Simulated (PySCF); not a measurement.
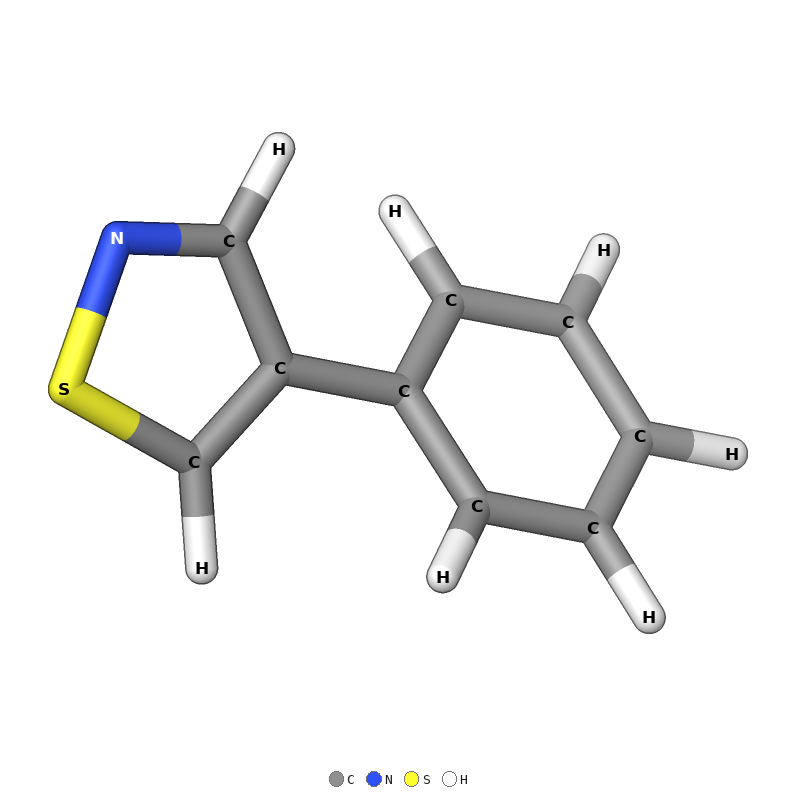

Stick drawing of a structure. Every bond is drawn as one stick, whatever its order.

The geometry was computed by an optimisation with PBE0-D3(BJ)/def2-SVP. No frequency run is at hand to confirm it as a minimum.

Count the atoms of each element.

C₉H₇NS, 18 atoms: 9 carbon, 7 hydrogen, 1 nitrogen and 1 sulfur.

Give the symmetry (Schoenflies symbol).

C1.

Write the SMILES.

c1ccc(-c2cnsc2)cc1

Count the bonded pairs by element.

9 C–C, 7 C–H, 1 C–N, 1 N–S, 1 C–S.

More results for the same structure follow; atom numbers are the same in all pictures, views and colours differ.

## Shape

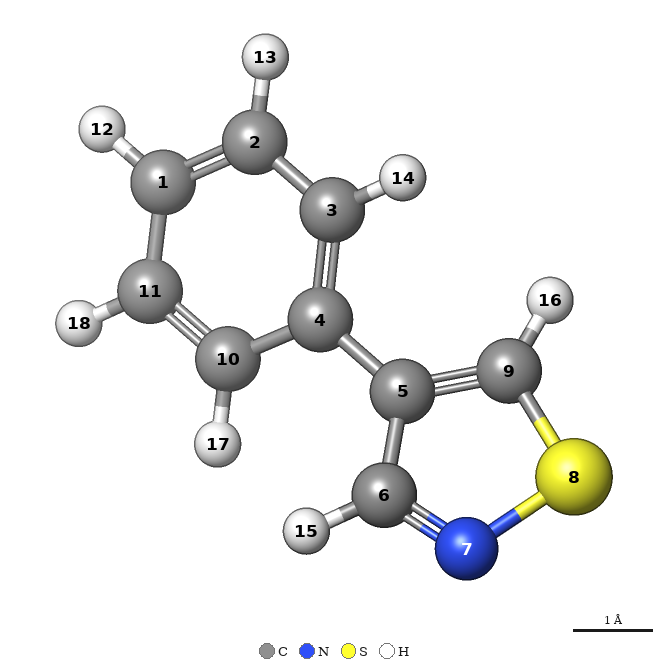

No frequency run is at hand to confirm it as a minimum.

Describe the coordination of atom 9.

C9 has 3 neighbours (C5 at 1.38, S8 at 1.71, H16 at 1.09 Å); the arrangement is trigonal planar.

How are the neighbours of atom 1 arranged?

C1 has 3 neighbours (C2 at 1.39, C11 at 1.39, H12 at 1.09 Å); the arrangement is trigonal planar.

How are the neighbours of atom 11 arranged?

C11 has 3 neighbours (C1 at 1.39, C10 at 1.39, H18 at 1.09 Å); the arrangement is trigonal planar.

What is the geometry at C3?

C3 has 3 neighbours (C2 at 1.39, C4 at 1.40, H14 at 1.09 Å); the arrangement is trigonal planar.

What is the dihedral angle C2–C3–C4–C10?

0° in size, that is syn (eclipsed).

## Electronic properties

No frequency run is at hand to confirm it as a minimum. Method: PBE0/pcSseg-1 in chloroform (IEF-PCM) (PySCF 2.14.0).

Estimate the LUMO energy (Kohn–Sham orbital).

−1.29 eV.

Give the dipole moment at this level.

3.27 D.

Give the HOMO energy (Kohn–Sham orbital) at this level.

−6.79 eV.

## Charges

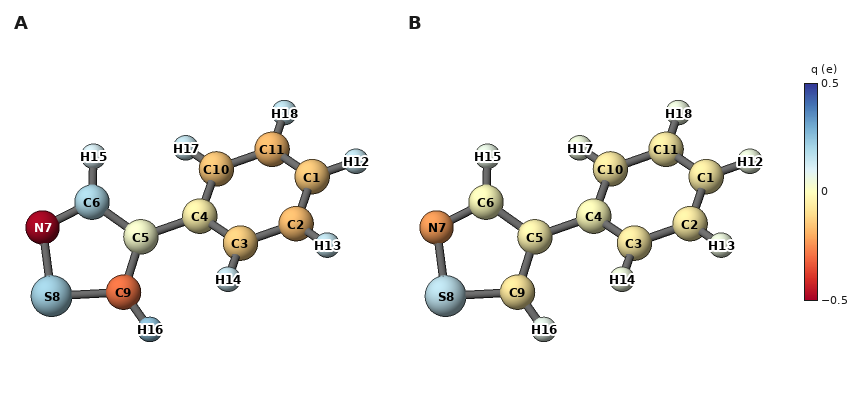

Atomic charges of one calculation by 2 schemes, on one colour scale. No frequency run is at hand to confirm it as a minimum. Method: PBE0/pcSseg-1 in chloroform (IEF-PCM) (PySCF 2.14.0).

The schemes are ESP-fitted, Hirshfeld. Which panel shows which?

A ESP-fitted, B Hirshfeld.

List the charges (e), one line for each set of equivalent atoms.

```csv
atom,ESP-fitted,Hirshfeld
C1,−0.14,−0.05
C2,−0.16,−0.05
C3,−0.13,−0.05
C4,−0.04,−0.01
C5,0.03,−0.03
C6,0.19,0.00
N7,−0.48,−0.22
S8,0.21,0.16
C9,−0.28,−0.07
C10,−0.14,−0.05
C11,−0.16,−0.05
H12,0.15,0.06
H13,0.16,0.06
H14,0.14,0.05
H15,0.11,0.07
H16,0.24,0.07
H17,0.15,0.05
H18,0.16,0.06
```

## NMR shielding

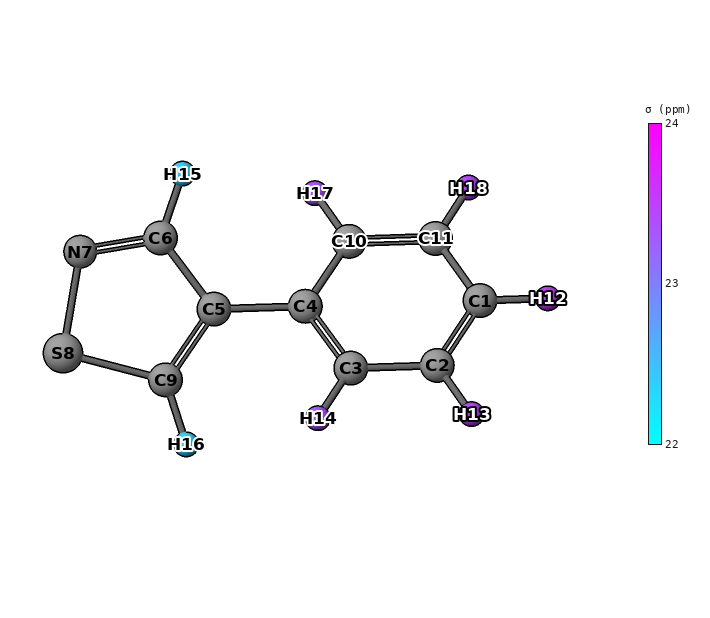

Atoms are coloured by their isotropic NMR shieldings (H only, the others grey). No frequency run is at hand to confirm it as a minimum. Method: GIAO PBE0/pcSseg-1 NMR shielding, non-relativistic, IEF-PCM tetrahydrofuran (PySCF 2.14.0).

Give the isotropic NMR shieldings of the H atoms atom by atom.

```csv
atom,σ (ppm)
H12,23.57
H13,23.46
H14,23.31
H15,22.39
H16,22.34
H17,23.30
H18,23.46
```

Wall times with 18 atoms in the input: PBE0/pcSseg-1 NMR shielding (2 runs), 59 to 65 s each; PBE0-D3(BJ)/def2-SVP geometry optimisation, 2.2 min. They ran on one thread (processor not recorded). This isn't a like-for-like benchmark.
